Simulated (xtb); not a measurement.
## Energy and gradient calculation, with input and output: AuPHF3

AuPHF3 (Au(PF3)H), SMILES [H][Au]<-[P](F)(F)F, computed with GFN1-xTB (xtb 6.7.1).

The geometry comes from this level: GFN2-xTB.

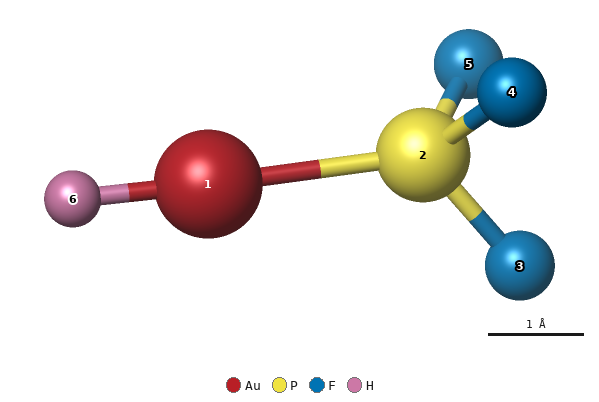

*The input geometry (ball-and-stick view, seen at a tilt; atoms are numbered from 1 in the order of the input). Sticks mark near contacts.*

### Input (coord)
```
$coord angs
    -0.0257600     0.0198700    -1.7166300  Au
    -0.0080700     0.0265500     0.5926200  P
    -1.0884400     0.7588200     1.4987100  F
     1.2376700     0.5609100     1.4166800  F
    -0.0970300    -1.3480000     1.3748200  F
    -0.0183700    -0.0181500    -3.1662100  H
$end
```

Launch command:
```bash
xtb coord --grad --json --gfn 1 -P 1 > xtb.out
```

### Output
```
* xtb version 6.7.1
   ID    Z sym.   atoms
    1   79 Au     1
    2   15 P      2
    3    9 F      3-5
    4    1 H      6

           -------------------------------------------------
          |                Calculation Setup                |
           -------------------------------------------------

          program call               : xtb coord --grad --json --gfn 1 -P 1
          coordinate file            : coord
          omp threads                :                     1

           -------------------------------------------------
          |                 G F N 1 - x T B                 |
           -------------------------------------------------

      * Hamiltonian:
        H0-scaling (s, p, d)           1.850000    2.250000    2.000000
        zeta-weighting                 0.000000
      * Dispersion:
        s8                             2.400000
        a1                             0.630000
        a2                             5.000000
        s9                             0.000000
      * Repulsion:
        kExp                           1.500000
        rExp                           1.000000
      * Coulomb:
        alpha                          2.000000
        third order                    atomic
        anisotropic                    false
      * Halogen bond correction:
        rad-scale                      1.300000
        damping                        0.440000

          ...................................................
          :                      SETUP                      :
          :.................................................:
          :  # basis functions                  34          :
          :  # atomic orbitals                  32          :
          :  # shells                           14          :
          :  # electrons                        38          :
          :  # halogen bonds                     0          :
          :  max. iterations                   250          :
          :  Hamiltonian                  GFN1-xTB          :
          :  restarted?                      false          :
          :  GBSA solvation                  false          :
          :  PC potential                    false          :
          :  electronic temp.          300.0000000     K    :
          :  accuracy                    1.0000000          :
          :  -> integral cutoff          0.2500000E+02      :
          :  -> integral neglect         0.1000000E-07      :
          :  -> SCF convergence          0.1000000E-05 Eh   :
          :  -> wf. convergence          0.2000000E-04 e    :
          :  Broyden damping             0.4000000          :
          :  net charge                          0          :
          :  unpaired electrons                  0          :
          ...................................................

 iter      E             dE          RMSdq      gap      omega  full diag
   1    -22.6907874 -0.226908E+02  0.876E+00    4.09       0.0  T
   2    -22.7240760 -0.332886E-01  0.499E+00    3.76       1.0  T
   3    -22.5274890  0.196587E+00  0.292E+00    2.22       1.0  T
   4    -22.6678793 -0.140390E+00  0.188E+00    3.74       1.0  T
   5    -22.7343437 -0.664644E-01  0.246E-01    3.40       1.0  T
   6    -22.7353082 -0.964519E-03  0.111E-01    3.35       1.0  T
   7    -22.7354773 -0.169099E-03  0.328E-02    3.30       1.2  T
   8    -22.7354891 -0.118312E-04  0.240E-03    3.31      17.0  T
   9    -22.7354892 -0.105615E-06  0.682E-04    3.31      59.8  T
  10    -22.7354892 -0.687325E-08  0.136E-04    3.31     299.6  T
  11    -22.7354892 -0.261050E-09  0.263E-06    3.31   15539.4  T

   *** convergence criteria satisfied after 11 iterations ***

         #    Occupation            Energy/Eh            Energy/eV
      -------------------------------------------------------------
         1        2.0000           -0.9566726             -26.0324
       ...           ...                  ...                  ...
        13        2.0000           -0.5675550             -15.4440
        14        2.0000           -0.4950682             -13.4715
        15        2.0000           -0.4590152             -12.4904
        16        2.0000           -0.4589253             -12.4880
        17        2.0000           -0.4552628             -12.3883
        18        2.0000           -0.4552611             -12.3883
        19        2.0000           -0.4250635             -11.5666 (HOMO)
        20                         -0.3032488              -8.2518 (LUMO)
        21                         -0.3031123              -8.2481
        22                         -0.1746796              -4.7533
        23                         -0.1710679              -4.6550
        24                         -0.1364959              -3.7142
       ...                                ...                  ...
        32                          0.7292985              19.8452
      -------------------------------------------------------------
                  HL-Gap            0.1218147 Eh            3.3147 eV
             Fermi-level           -0.3641561 Eh           -9.9092 eV

 SCC (total)                   0 d,  0 h,  0 min,  0.007 sec
 SCC setup                      ...        0 min,  0.000 sec (  1.332%)
 Dispersion                     ...        0 min,  0.000 sec (  0.481%)
 classical contributions        ...        0 min,  0.000 sec (  0.209%)
 integral evaluation            ...        0 min,  0.002 sec ( 25.723%)
 iterations                     ...        0 min,  0.002 sec ( 31.500%)
 molecular gradient             ...        0 min,  0.003 sec ( 38.237%)
 printout                       ...        0 min,  0.000 sec (  2.345%)

         :::::::::::::::::::::::::::::::::::::::::::::::::::::
         ::                     SUMMARY                     ::
         :::::::::::::::::::::::::::::::::::::::::::::::::::::
         :: total energy             -22.694390264788 Eh    ::
         :: gradient norm              0.055140865479 Eh/a0 ::
         :: HOMO-LUMO gap              3.314745389545 eV    ::
         ::.................................................::
         :: SCC energy               -22.735489235770 Eh    ::
         :: -> electrostatic           0.052128472221 Eh    ::
         :: repulsion energy           0.042952663590 Eh    ::
         :: dispersion energy         -0.001853692608 Eh    ::
         :: halogen bond corr.         0.000000000000 Eh    ::
         :: add. restraining           0.000000000000 Eh    ::
         :: total charge               0.000000000000 e     ::
         :::::::::::::::::::::::::::::::::::::::::::::::::::::

           -------------------------------------------------
          |                Property Printout                |
           -------------------------------------------------

    * Orbital Energies and Occupations

         #    Occupation            Energy/Eh            Energy/eV
      -------------------------------------------------------------
         1        2.0000           -0.9566726             -26.0324
       ...           ...                  ...                  ...
         7        2.0000           -0.6510187             -17.7151
         8        2.0000           -0.6250790             -17.0093
         9        2.0000           -0.6249382             -17.0054
        10        2.0000           -0.5981442             -16.2763
        11        2.0000           -0.5967271             -16.2378
        12        2.0000           -0.5966535             -16.2358
        13        2.0000           -0.5675550             -15.4440
        14        2.0000           -0.4950682             -13.4715
        15        2.0000           -0.4590152             -12.4904
        16        2.0000           -0.4589253             -12.4880
        17        2.0000           -0.4552628             -12.3883
        18        2.0000           -0.4552611             -12.3883
        19        2.0000           -0.4250635             -11.5666 (HOMO)
        20                         -0.3032488              -8.2518 (LUMO)
        21                         -0.3031123              -8.2481
        22                         -0.1746796              -4.7533
        23                         -0.1710679              -4.6550
        24                         -0.1364959              -3.7142
        25                         -0.0567053              -1.5430
        26                          0.0398873               1.0854
        27                          0.0941982               2.5633
        28                          0.1022501               2.7824
        29                          0.2720642               7.4032
        30                          0.6970854              18.9687
       ...                                ...                  ...
        32                          0.7292985              19.8452
      -------------------------------------------------------------
                  HL-Gap            0.1218147 Eh            3.3147 eV
             Fermi-level           -0.3641561 Eh           -9.9092 eV

  Mulliken/CM5 charges         n(s)   n(p)   n(d)
     1Au    0.17537  0.26352   1.008  0.293  9.524
     2P     0.41712  0.27534   1.784  1.857  0.941
     3F    -0.14261 -0.12761   1.770  5.372  0.000
     4F    -0.14244 -0.12749   1.770  5.373  0.000
     5F    -0.14242 -0.12753   1.769  5.373  0.000
     6H    -0.16502 -0.15624   1.165  0.000  0.000

Wiberg/Mayer (AO) data.
largest (>0.10) Wiberg bond orders for each atom

 ---------------------------------------------------------------------------
     #   Z sym  total        # sym  WBO       # sym  WBO       # sym  WBO
 ---------------------------------------------------------------------------
     1  79 Au   1.659 --     6 H    1.016     2 P    0.481
     2  15 P    4.247 --     5 F    1.256     4 F    1.254     3 F    1.251
                             1 Au   0.481
     3   9 F    1.390 --     2 P    1.251
     4   9 F    1.391 --     2 P    1.254
     5   9 F    1.391 --     2 P    1.256
     6   1 H    1.032 --     1 Au   1.016
 ---------------------------------------------------------------------------

Topologies differ in total number of bonds
Writing topology from bond orders to xtbtopo.mol

 dipole moment from electron density (au)
     X       Y       Z
  -0.0307   0.0720   0.7001  total (Debye):    1.791

           -------------------------------------------------
          | TOTAL ENERGY              -22.694390264788 Eh   |
          | GRADIENT NORM               0.055140865479 Eh/α |
          | HOMO-LUMO GAP               3.314745389545 eV   |
           -------------------------------------------------

------------------------------------------------------------------------
------------------------------------------------------------------------
 total:
 *  cpu-time:     0 d,  0 h,  0 min,  0.014 sec
 * ratio c/w:     1.000 speedup
 SCF:
 *  cpu-time:     0 d,  0 h,  0 min,  0.007 sec
 * ratio c/w:     1.000 speedup
```

### Standard error
```
normal termination of xtb
```

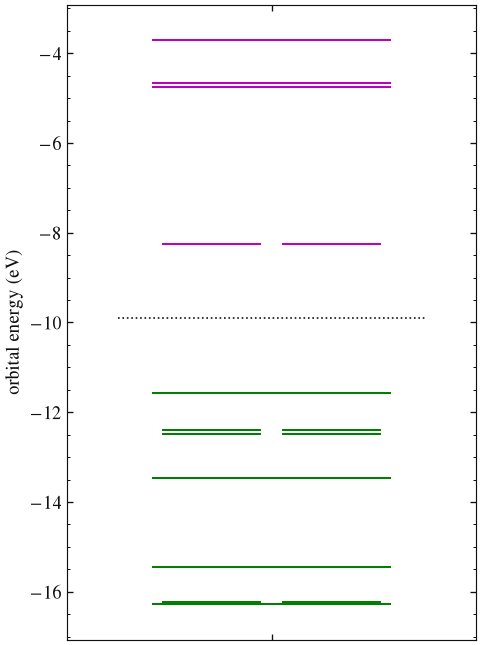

*Orbital energies near the frontier; the dotted line parts filled from empty levels, and levels within 0.02 eV of each other stand side by side.*

Highest filled −11.57 eV, lowest empty −8.25 eV, 3.32 eV apart.

### Summary

| quantity | value |
| --- | --- |
| outcome | converged |
| electrons treated | 38 |
| total energy | −22.694390 hartree |
| dispersion energy | −0.001854 hartree |
| basis functions | 34 |
| largest force | 2.098 eV/Å |
| HOMO | −11.57 eV |
| LUMO | −8.25 eV |
| dipole moment | 1.79 D |
| hardware | 1 thread of Intel Xeon (Sapphire Rapids), 128 GiB of memory available, shared host |
| peak memory | 0.07 GiB |
